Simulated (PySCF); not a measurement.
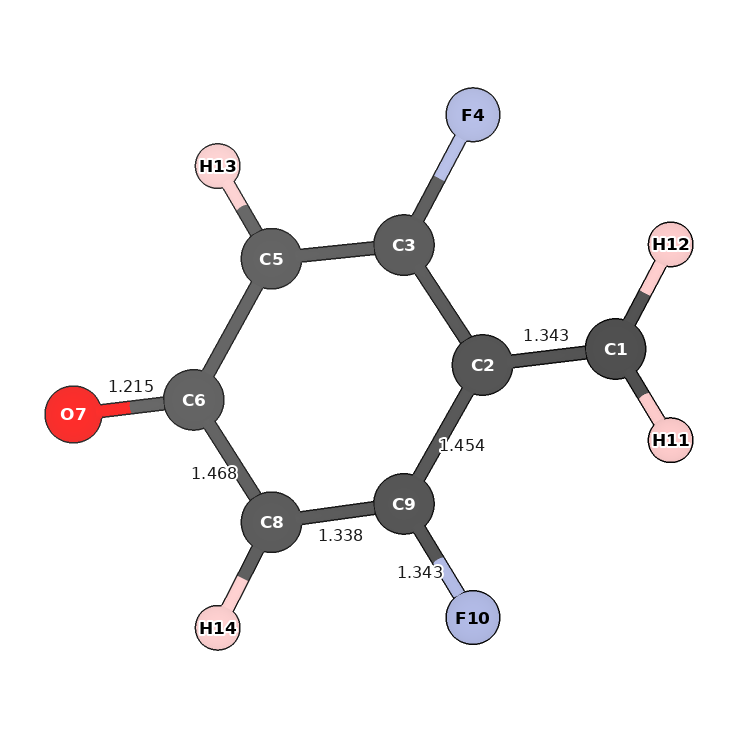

Bond lengths are marked in Å; every bond is drawn as one stick. Computed geometry: GFN2-xTB optimisation. No frequency run is at hand to confirm it as a minimum.

Q: Which of the marked bonds are single, double, triple or aromatic?

A: C1–C2 double; C2–C9 single; C6–O7 double; C6–C8 single; C8–C9 double; C9–F10 single.

Q: Give the structure as SMILES.

A: C=C1C(F)=CC(=O)C=C1F

Timing: the TDDFT CAM-B3LYP/def2-SVPD run behind this (14 atoms in its input) took 53 s on one thread of Arm Neoverse V2, with a peak memory of 1.1 GiB. The host was shared, so the time is rough.
